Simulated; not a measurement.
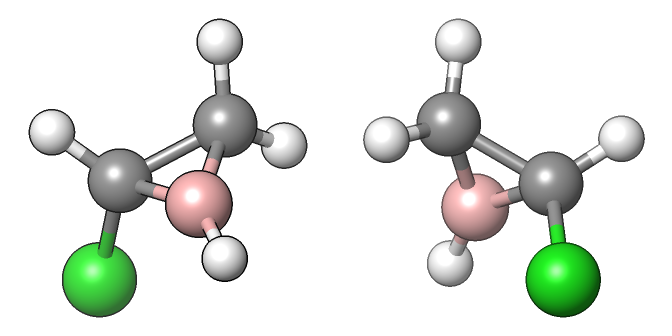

Both panels show the same species. Colours: chlorine green, carbon grey, boron pink, hydrogen white.

Computed geometry: PBE0-D4/def2-TZVP optimisation. No frequency run is at hand to confirm it as a minimum.

> Count the atoms of each element.

C2H4BCl, 8 atoms: 2 carbon, 4 hydrogen, 1 boron and 1 chlorine.

> Count the bonded pairs by element.

3 C–H, 2 C–B, 1 C–Cl, 1 C–C, 1 B–H.

> How many atoms are distinct by symmetry?

8: 1 Cl, 1 C, 1 B, 1 C, 1 H, 1 H, 1 H, 1 H.

> Name some functional groups or characteristic bonds that it holds.

Among them: C–Cl bond, B–H bond.

> Does it have rings?

Independent rings (smallest set): 1 of 3 members.

Run time: the PBE0-D4/def2-TZVP relaxation behind this (8 atoms in its input) needed 34 s on 2 threads of Arm Neoverse V2. The host was shared with other jobs. The program was a development build.
